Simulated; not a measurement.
# Random alloy of the zinc-blende GaAs-InAs line, x = 0.375 (64 atoms): relaxation and levels of theory

Which bonds does the relaxation leave, and how do the Kohn-Sham gap, forces and pressure change with k-mesh and functional?

Calculated with an electronic-structure code: Kohn-Sham DFT, PBE, PAW (set soft_2), plane waves; cutoff 420 eV, Γ point, fermi-dirac smearing of 0.025 eV.

**The cell**

The cell holds 64 atoms: 20 Ga, 32 As and 12 In. Cell: a = 11.830 Å, b = 11.830 Å, c = 11.830 Å, α = 90.0°, β = 90.0°, γ = 90.0°. It derives from GaAs (zinc-blende GaAs-InAs) and InAs, repeated 2×2×2. Zinc-blende GaAs-InAs: 64 atoms, 12 of 32 Ga sites given to In at random, cell and internal coordinates interpolated linearly between the end members (Vegard's rule); not relaxed, displaced by a Gaussian of 0.02 Å. Lattice constants are starting values near those of PBE.

Cell and atoms were relaxed with PBE. The walk converged after 8 steps by the program's count, with a largest force component of 0.0177 eV/Å; it began at an r.m.s. force component of 0.55 eV/Å. The edges went from 11.830, 11.830, 11.830 to 11.913, 11.886, 11.897 Å, and the volume from 25.869 to 26.320 Å³ an atom (+1.7 %).

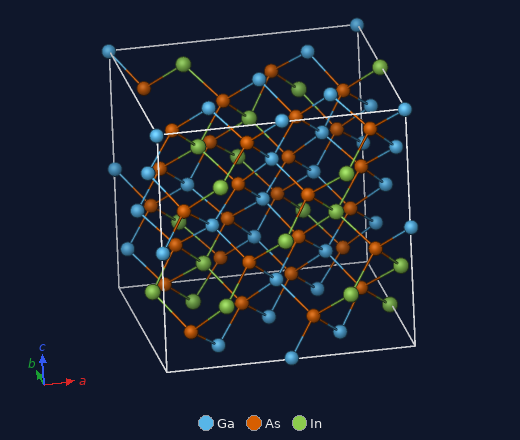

The relaxed cell. Bonds to atoms that aren't drawn are left out. Some periodic images of atoms are drawn too.

The input of the reference single point:

```yaml
crystal:
  lattice:
    - [11.91332, -0.04871, 0.04322]
    - [-0.04871, 11.88586, 0.05221]
    - [0.04322, 0.05221, 11.8967]
  atoms:
    - { symbol: Ga, position: [0.99841, 0.00154, 0.9965] }
    - { symbol: As, position: [0.12553, 0.12347, 0.11223] }
    - { symbol: In, position: [0.00103, 0.25046, 0.24928] }
    - { symbol: As, position: [0.12298, 0.37635, 0.38965] }
    [... 58 atom lines left out ...]
    - { symbol: Ga, position: [0.75478, 0.74395, 0.49665] }
    - { symbol: As, position: [0.87688, 0.86925, 0.61835] }
kpoints:
  mp_grid: { grid: [1, 1, 1] }
hamiltonian:
  xc: pbe
scf:
  occupations: { method: fermi_dirac, width: 0.025 }
output:
  forces: true
  stress: true
  populations: true
  dos:
    method: { smearing: { sigma: 0.08 } }
    de: 0.05
    projected: { site_lists: { As: [As], Ga: [Ga], In: [In] } }
  eigenvalues: true
  write_density: true
  write_potential: true
  volumetric_format: npy
```

**Bonds after relaxation**

Bonds by pair of elements; cutoffs follow the first minimum of g(r), held within bounds set by covalent radii, and pairs that aren't listed don't count as bonded:

```tsv
pair A-B	cutoff (Å)	bonds	mean length (Å)	spread (Å)	shortest (Å)	B about A	A about B
As-Ga	2.93	80	2.52	0.016	2.49	2.5	4
As-In	3.08	48	2.67	0.011	2.65	1.5	4
```

How many atoms have how many bonded neighbours:

```tsv
element	mean	4
As	4	32
Ga	4	20
In	4	12
```

**Levels of theory**

Single points at the relaxed geometry:

| functional | k-mesh | Kohn-Sham gap (eV) | pressure (GPa) | r.m.s. force component (eV/Å) | SCF cycles | time |
| --- | --- | --- | --- | --- | --- | --- |
| PBE | 1×1×1 | 0.126 † | 0.00 | 0.007 | 7 | 37 s |
| PBE | 2×2×2 | 0.155 | -0.99 | 0.065 | 9 | 6.8 min |
| HSE06 | 1×1×1 | 0.360 | -3.21 | 0.092 | 36 | 16 min |
| r2SCAN | 1×1×1 | 0.043 † | -2.78 | 0.034 | 11 | 97 s |
| PBEsol | 1×1×1 | 0.125 † | -2.59 | 0.011 | 8 | 37 s |

The gap is that between the highest filled and lowest empty Kohn-Sham level on the run's k-points; † or a dash marks runs with no clear gap, where levels at the Fermi energy are far from full or empty or nearly touch. Cutoffs: 420 eV for PBE, HSE06 and PBEsol; 500 eV for r2SCAN. Times come from shared hosts and are rough.

**Findings**

HSE06 gives a gap of 0.36 eV where PBE on the same mesh shows no clear gap. Against the reference the pressure changes with HSE06 by -3.2 GPa, r2SCAN by -2.8 GPa and PBEsol by -2.6 GPa; a negative change means a smaller volume than PBE would take. The denser mesh moves the energy by -75.6 meV/atom and the pressure by -0.99 GPa, so the reference mesh, on which the relaxation ran, isn't converged. On it the r.m.s. force component is 0.065 eV/Å against 0.007, so the geometry is at rest on the reference mesh alone.

Limits: All single points share the geometry relaxed with PBE. One random arrangement of the atoms on their sites. In some runs the program notes that it cut back its work space to fit the memory limit, the band table was not solved further than the SCF left it, the gap was narrow in the semilocal warm-up, the exchange threshold is loose for the stress and the SCF threshold is loose for the stress. Further notices: product built on unsolved table.

Measured cost of this study's runs, whether or not they are used above (In3Ga5As8, 64 atoms), all on 4 threads of Arm Neoverse V1, shared host:

| run | level | k-mesh | cutoff | wall time |
| --- | --- | --- | --- | --- |
| SCF | PBE | 1×1×1 | 420 eV | 27 s |
| cell relaxation | PBE | 1×1×1 | 420 eV | 4 min |
| SCF and DOS | PBE | 1×1×1 | 420 eV | 37 s |
| SCF and DOS | PBE | 2×2×2 | 420 eV | 6.8 min |
| SCF and DOS | HSE06 | 1×1×1 | 420 eV | 16 min |
| SCF and DOS | r2SCAN | 1×1×1 | 500 eV | 97 s |
| SCF and DOS | PBEsol | 1×1×1 | 420 eV | 37 s |

[Logs are printed without paths, hosts, clocks, repeated set-up lines and the standing remarks that a program may print on its own settings, such as how far it seeks lower states.]

[Hosts, paths, dates, database ids (printed as entryN), source tags and the programs' standing remarks are cut or masked in the printed files.]
